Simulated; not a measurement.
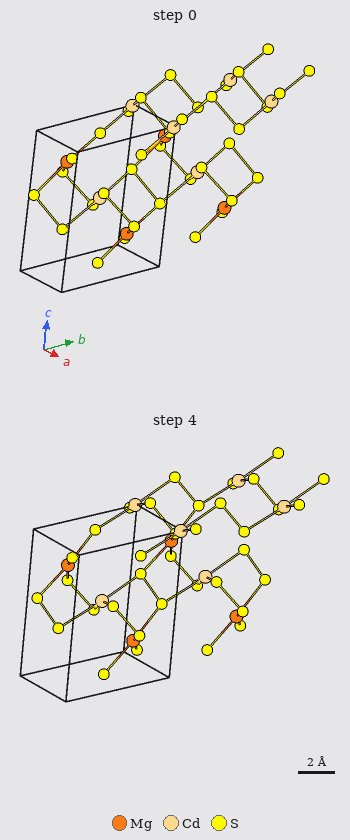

The structure of a crystal of MgCdS₄ (a generated structure, set up in P1) (coarse preliminary run) before (top) and after (bottom) a relaxation, at one scale.

Style: ball-and-stick. Shown: the cell of the calculation, repeated 1 × 2 × 1 with one cell outlined, slightly off an axis.

Method: DFT PBE, scalar-relativistic, plane waves, PAW.

Input
```yaml
crystal:
  lattice:
    - [-3.64488034, -3.5928312452, 2.5976569704]
    - [-3.6457703389, 3.5676385307, 2.5622920129]
    - [-7.2553693833, 0.0269727123, -5.1121118777]
  atoms:
    - { symbol: Mg, position: [0.2473604109, 0.2467308729, 0.7690900161] }
    - { symbol: Mg, position: [0.7530593107, 0.7312490119, 0.2462703213] }
    - { symbol: Cd, position: [0.4941404293, 0.5225087564, 0.4992327147] }
    - { symbol: Cd, position: [-0.0041818353, -0.015673668, -0.0057330054] }
    - { symbol: S, position: [0.6102784837, 0.1264986599, 0.8704894175] }
    - { symbol: S, position: [0.1205759744, 0.6298617974, 0.3726314418] }
    - { symbol: S, position: [0.8651503783, 0.387341923, 0.6142152722] }
    - { symbol: S, position: [0.3619706653, 0.8935286931, 0.124850615] }
    - { symbol: S, position: [0.3930864111, 0.8696251896, 0.6245258633] }
    - { symbol: S, position: [0.8992801025, 0.3918578943, 0.123152914] }
    - { symbol: S, position: [0.1247121785, 0.6175662608, 0.8859610314] }
    - { symbol: S, position: [0.6345674906, 0.0989046087, 0.375313398] }
basis:
  ecutwfc: 420
kpoints:
  mp_grid: { grid: [4, 4, 4] }
hamiltonian:
  xc: pbe
scf:
  occupations: { method: gaussian, width: 0.2 }
  lower_state_search: "off"
output:
  forces: true
  stress: true
  eigenvalues: true
relax:
  adjacent_minimum: "off"
  f_tol: 0.025
  max_steps: 60
  cell: { stress_tol: 0.25 }
```

Launched with:
```bash
dft run input.yaml --threads 1 --pin off --max-ram 2560MiB --backend cpu --events-out ev --progress --plain --runs-dir out
```

What changed between the two?

Answer. The run was cut off at its time limit before the relaxation converged, so the last structure is only a point on the way. S7 moves most relative to the cell: 0.54 Å along [3 1 −2]. Largest moves by element: S 0.54 Å, Cd 0.14 Å, Mg 0.12 Å. Cell: a 5.739 → 5.953 Å (+3.7 %), b 5.708 → 5.989 Å (+4.9 %), c 8.876 → 9.126 Å (+2.8 %), α 74.6° → 76.6°, β 75.1° → 79.4°, γ 77.4° → 75.1°. Volume +13.3 %. Some distances before and after: S5–S7 2.641 → 3.561 Å, S10–S12 2.736 → 3.633 Å, S9–S11 2.680 → 3.552 Å, S6–S8 2.571 → 3.307 Å. Among the angles between lasting bonds that change: Mg1–S7–Cd3 174.4° → 151.6°, Mg1–S11–Cd4 178.1° → 159.5°, Mg2–S12–Cd3 176.2° → 159.8°. The space group stays P1 (No. 1). The energy falls by 245 meV per atom in 4 geometry steps. Largest force component: 1.1 eV/Å at the start, 1.3 eV/Å at the end. Pressure: 3.52 GPa at the start and 0.42 GPa at the end.

Cost: the PBE cell relaxation behind this (12 atoms in its input) was stopped at its time limit after 9.4 min of wall time on one thread of Intel Xeon at 2.5 GHz (Skylake/Cascade Lake), with a peak memory of 0.76 GiB. The host was shared with other jobs. The program was a development build.
